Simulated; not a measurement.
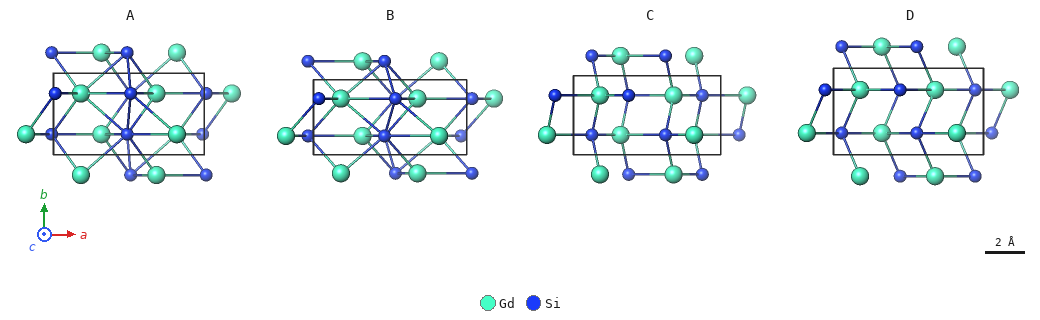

4 geometries from one relaxation of a crystal of GdSi (built on the FeB type) (coarse preliminary run), in shuffled order. Style: ball-and-stick. Shown: the cell of the calculation, along the c axis.

All numbers below come from an electronic-structure code, DFT PBE, scalar-relativistic, plane waves, PAW. Settings: plane-wave cutoff 420 eV; k-point mesh 4 × 6 × 4; occupations gaussian; smearing width 0.05 eV; collinear spin; cell and atoms relaxed; force threshold 0.03 eV/Å; at most 60 steps.

### Put them in the order of the run, from the start to the converged end.

C, D, A, B. They are steps 0, 3, 6, 12, at +2284 meV per atom, +711 meV per atom, +114 meV per atom relative to the last. Over 11 accepted moves (12 points after the start) the energy falls by 2284 meV per atom. Largest force component: 5.6 eV/Å at the start, 0.0069 eV/Å at the end. Pressure: 33.49 GPa at the start and −0.03 GPa at the end. At 1 point the geometry stayed and the basis and grid were re-selected for the new cell (energy shift of 0.1 meV per atom at most each time). The largest moves relative to the cell, 1.34 Å, are those of Si atoms. By element the largest moves are Si 1.34 Å, Gd 0.05 Å. The drawn cell changes at constant volume: a 7.674 → 7.977 Å (+3.9 %), b 4.114 → 3.891 Å (−5.4 %), c 5.660 → 5.756 Å (+1.7 %). Near-neighbour distances that change, for instance: Si–Si 3.541 → 2.483 Å, Gd–Si 4.004 → 2.994 Å, Gd–Si 2.328 → 3.162 Å, Gd–Si 3.963 → 3.144 Å. New bonds form, among them: Gd–Si (3.96 → 3.14 Å), Gd–Si (4.00 → 2.99 Å). Bond angles that change, for instance: Si–Gd–Si 122.5° → 81.1°, Gd–Si–Gd 122.5° → 81.1°, Gd–Si–Gd 176.5° → 138.0°. The space group stays Pnma (No. 62).

The PBE cell relaxation behind this (8 atoms in its input) took 2.4 min on 4 threads of Intel Xeon 6975P-C (Granite Rapids), with a peak memory of 1.1 GiB. Launch command: `dft run input.yaml --threads 4 --pin off --max-ram 8192MiB --backend cpu --events-out ev --progress --plain --runs-dir out`. The host was shared, so the time is rough. The program was a development build.
